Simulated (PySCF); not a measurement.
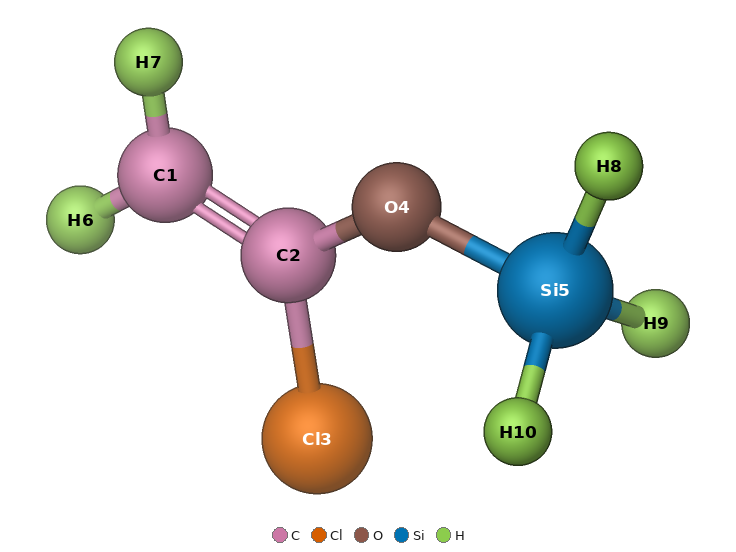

Computed geometry: GFN2-xTB optimisation. No frequency run is at hand to confirm it as a minimum. Properties computed with B3LYP/pcJ-1 indirect spin-spin coupling, non-relativistic, gas phase (PySCF 2.14.0). Isotopes: 13C, 1H, 17O, 29Si.

Give the spin–spin coupling constants of these pairs, with the number of bonds between them: O4/Si5, Si5/H9, Si5/H10, Si5/H8, C2/Si5, C1/Si5.

```csv
pair,bonds apart,J (Hz)
"O4, Si5",1,−23.8
"Si5, H9",1,−238.3
"Si5, H10",1,−238.3
"Si5, H8",1,−244.9
"C2, Si5",2,3.2
"C1, Si5",3,−2.8
```

The geometry is semi-empirical. Around Si such bond lengths and angles can be off by a tenth of an ångström or more and by several degrees, and values that hang on the shape move with them.

Cost: the B3LYP/pcJ-1 indirect spin-spin coupling run behind this (10 atoms in its input) needed 20 s (wall time) on one thread (processor not recorded).
